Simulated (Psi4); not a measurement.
**CHClFNSi (SMILES FC1=N[SiH]1Cl) at revPBE/6-31G(d) (spherical functions)**

What is the vertical ionisation energy of CHClFNSi at revPBE/6-31G* (spherical functions)? 

The calculation is run with Psi4 1.11.

1 further run of the same task is left out (it didn't finish).

## (1) Starting point

CHClFNSi: 6 atoms, total charge 0, spin state singlet. As SMILES, `FC1=N[SiH]1Cl`. The coordinates come from a PBE0-D4/def2-TZVP relaxation.

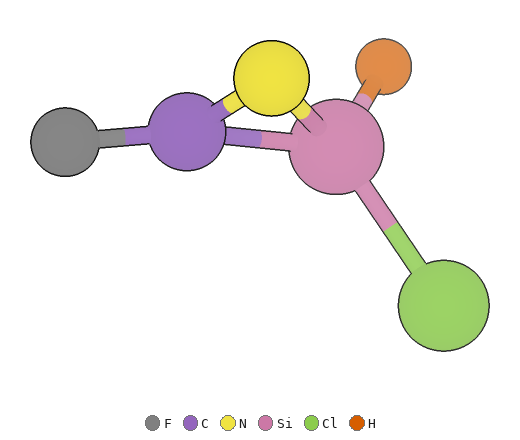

Viewed from a chosen angle; fluorine grey, carbon purple, nitrogen yellow, silicon pink, chlorine green, hydrogen orange.

## (2) A single-point energy at revPBE/6-31G(d) (spherical functions)

Contents of chclfnsi.xyz:

```xyz
6
CHClFNSi
F      0.158300    -2.281300    -0.638700
C      0.216600    -1.043700    -0.212100
N      1.240300    -0.391700     0.161000
Si    -0.233900     0.593200     0.234800
Cl    -0.525700     2.070200    -1.116500
H     -0.813600     0.989400     1.525400
```

Contents of run_ase.py:

```python
import numpy as np
from ase.calculators.psi4 import Psi4
from ase.io import read

a = read('chclfnsi.xyz')
calc = Psi4(atoms=a, method='revpbe', basis='6-31G*', memory='2200MB', num_threads=1, charge=0, multiplicity=1, label='calc')
calc.psi4.set_options({'puream': True, 'e_convergence': 1e-09, 'd_convergence': 1e-08, 'scf_type': 'pk', 'dft_radial_points': 99, 'dft_spherical_points': 590})
a.calc = calc

print(f'energy: {a.get_potential_energy():.6f} eV')
```

The run is started by

```bash
$ python run_ase.py
```

calc.dat:

```text
[...]
  Running in c1 symmetry.
[...]
  Nuclear repulsion =  257.916144657430209
[...]
  Multiplicity = 1
[...]
  Nalpha       = 27
  Nbeta        = 27
[...]
    Number of basis functions: 80
[...]
   @RKS iter   1:  -942.44123404491870    2.90109e-01   9.60492e-03 ADIIS/DIIS
[...]
   @RKS iter  14:  -942.73850490638847   -1.70530e-12   1.89926e-09 DIIS
[...]
    Orbital Energies [Eh]
    ---------------------
    Doubly Occupied:
       1A   -100.692995     2A    -65.493278     3A    -24.331408
       4A    -14.027964     5A    -10.033667     6A     -9.198139
       7A     -7.014699     8A     -7.007654     9A     -7.006983
      10A     -5.126824    11A     -3.533810    12A     -3.532188
      13A     -3.530479    14A     -1.164354    15A     -0.882568
      16A     -0.781570    17A     -0.560318    18A     -0.508477
      19A     -0.442831    20A     -0.436106    21A     -0.399010
      22A     -0.381025    23A     -0.341684    24A     -0.322305
      25A     -0.303887    26A     -0.301980    27A     -0.225564
[...]
  @RKS Final Energy:  -942.73850490638847
   => Energetics <=
    Nuclear Repulsion Energy =            257.9161446574302090
    One-Electron Energy =               -1814.5665173666175178
    Two-Electron Energy =                 686.0966635752042748
    DFT Exchange-Correlation Energy =     -72.1847957724054936
    Empirical Dispersion Energy =           0.0000000000000000
    VV10 Nonlocal Energy =                  0.0000000000000000
    Total Energy =                       -942.7385049063884708
[...]
 Multipole Moments:
 ------------------------------------------------------------------------------------
     Multipole            Electronic (a.u.)      Nuclear  (a.u.)        Total (a.u.)
 ------------------------------------------------------------------------------------
 L = 1.  Multiply by 2.5417464519 to convert [e a0] to [Debye]
 Dipole X            :         -0.1492354           -0.4624778           -0.6117132
 Dipole Y            :         -1.2948671            1.4357175            0.1408504
 Dipole Z            :         -2.3820827            2.7001277            0.3180450
 Magnitude           :                                                    0.7036935
[...]
```

Standard output:

```text
energy: -25653.221377 eV
```

Run time: 20 s. Hardware: 1 thread of Intel Xeon Platinum 8259CL at 2.50GHz (Skylake/Cascade Lake), shared host; peak memory 0.92 GiB.

## (3) The doublet cation: energy and gradient at U-revPBE/6-31G(d) (spherical functions)

Contents of chclfnsi.dat:

```
memory 2200 mb

molecule m {
  1 2
  F
  C 1 1.310359
  N 2 1.269752 1 128.06143
  Si 2 1.755594 3 69.71529 1 -178.74288
  Cl 4 2.023039 2 123.20994 3 99.35372
  H 4 1.469243 2 125.1896 3 -99.10552
  units angstrom
  symmetry c1
  no_reorient
  no_com
}

set basis 6-31G*
set reference uks
set puream true
set e_convergence 1e-09
set d_convergence 1e-08
set scf_type pk
set dft_radial_points 99
set dft_spherical_points 590
set maxiter 100

energy_value, wavefunction = gradient('revpbe', return_wfn=True)
oeprop(wavefunction, 'MAYER_INDICES', 'MULLIKEN_CHARGES', 'QUADRUPOLE')
```

The run is started by

```bash
$ psi4 -n 1 chclfnsi.dat chclfnsi.out
```

chclfnsi.out:

```text
[...]
  Running in c1 symmetry.
[...]
  Nuclear repulsion =  257.916157043417343
[...]
  Multiplicity = 2
[...]
  Nalpha       = 27
  Nbeta        = 26
[...]
    Number of basis functions: 80
[...]
   @UKS iter   1:  -942.10688034365364    6.24462e-01   8.91914e-03 ADIIS/DIIS
[...]
   @UKS iter  17:  -942.38849335268173   -2.50111e-12   1.51703e-09 DIIS
[...]
   @S^2 Observed:                7.523300624E-01
[...]
    Orbital Energies [Eh]
    ---------------------
    Alpha Occupied:
       1A   -100.915918     2A    -65.754216     3A    -24.590242
       4A    -14.335897     5A    -10.318762     6A     -9.419494
       7A     -7.236145     8A     -7.231188     9A     -7.227019
      10A     -5.385692    11A     -3.794051    12A     -3.791887
      13A     -3.787667    14A     -1.416408    15A     -1.172930
      16A     -0.999470    17A     -0.812926    18A     -0.777919
      19A     -0.693586    20A     -0.683226    21A     -0.664035
      22A     -0.607675    23A     -0.594626    24A     -0.555965
      25A     -0.548167    26A     -0.517229    27A     -0.510263
    Alpha Virtual:
[...]
  @UKS Final Energy:  -942.38849335268173
   => Energetics <=
    Nuclear Repulsion Energy =            257.9161570434173427
    One-Electron Energy =               -1801.2455389823112455
    Two-Electron Energy =                 672.7634688564033922
    DFT Exchange-Correlation Energy =     -71.8225802701911817
    Empirical Dispersion Energy =           0.0000000000000000
    VV10 Nonlocal Energy =                  0.0000000000000000
    Total Energy =                       -942.3884933526817349
[...]
  -Total Gradient:
     Atom            X                  Y                   Z
    ------   -----------------  -----------------  -----------------
       1        0.000354084402    -0.021684886001    -0.013623711463
       2       -0.000720550580     0.057068725641     0.102554983801
       3        0.000549818655    -0.002597160195    -0.008590887809
       4       -0.008389154980    -0.032231515743    -0.091250915413
       5        0.001614613794     0.001328652659     0.007642293739
       6        0.006593668376    -0.001887020567     0.003236076262
[...]
 Multipole Moments:
 ------------------------------------------------------------------------------------
     Multipole            Electronic (a.u.)      Nuclear  (a.u.)        Total (a.u.)
 ------------------------------------------------------------------------------------
 L = 1.  Multiply by 2.5417464519 to convert [e a0] to [Debye]
 Dipole X            :          1.3267920           -2.1430174           -0.8162254
 Dipole Y            :         -0.0604451            0.2635136            0.2030685
 Dipole Z            :         -2.2033083            2.2144746            0.0111663
 Magnitude           :                                                    0.8411809
 L = 2.  Multiply by 1.3450342976 to convert [e a0^2] to [Debye ang]
 Quadrupole XX       :       -156.3978821          131.7158523          -24.6820298
 Quadrupole XY       :        -74.6515131           75.0391700            0.3876570
[...]
  Mulliken Charges: (a.u.)
   Center  Symbol    Alpha    Beta     Spin     Total
       1     F     4.58219  4.51226  0.06993 -0.09445
       2     C     2.85900  2.64280  0.21620  0.49820
       3     N     3.81386  3.34204  0.47182 -0.15590
       4    SI     6.75519  6.64369  0.11150  0.60112
       5    CL     8.53369  8.40207  0.13163  0.06424
       6     H     0.45606  0.45714 -0.00108  0.08680
   Total alpha = 27.00000, Total beta = 26.00000, Total charge =  1.00000
  Mayer Bond Indices:
[...]
```

It took 49 s on 1 thread of Intel Xeon Platinum 8259CL at 2.50GHz (Skylake/Cascade Lake), shared host; peak memory 0.91 GiB.

## (4) Results

Level: revPBE/6-31G* (spherical functions).

| quantity | value |
| --- | --- |
| singlet CHClFNSi: total energy | -942.73850 Eh |
| singlet CHClFNSi: dipole moment | 1.79 D |
| singlet CHClFNSi: HOMO energy | -6.14 eV |
| singlet CHClFNSi: LUMO energy | -1.45 eV |
| singlet CHClFNSi: HOMO–LUMO gap | 4.69 eV |
| doublet cation: total energy | -942.38849 Eh |
| doublet cation: HOMO energy (highest over α and β) | -13.88 eV |
| doublet cation: LUMO energy (lowest over α and β) | -12.86 eV |
| doublet cation: ⟨S²⟩ | 0.752 |
| doublet cation: largest force on an atom | 6.035 eV/Å |
| vertical ionisation energy (to the doublet cation) | 9.524 eV |

**Reading.** Removing an electron at fixed nuclei costs 9.52 eV (919 kJ/mol). −ε(HOMO) before ionisation, 6.14 eV, is 3.39 eV below this ionisation energy.
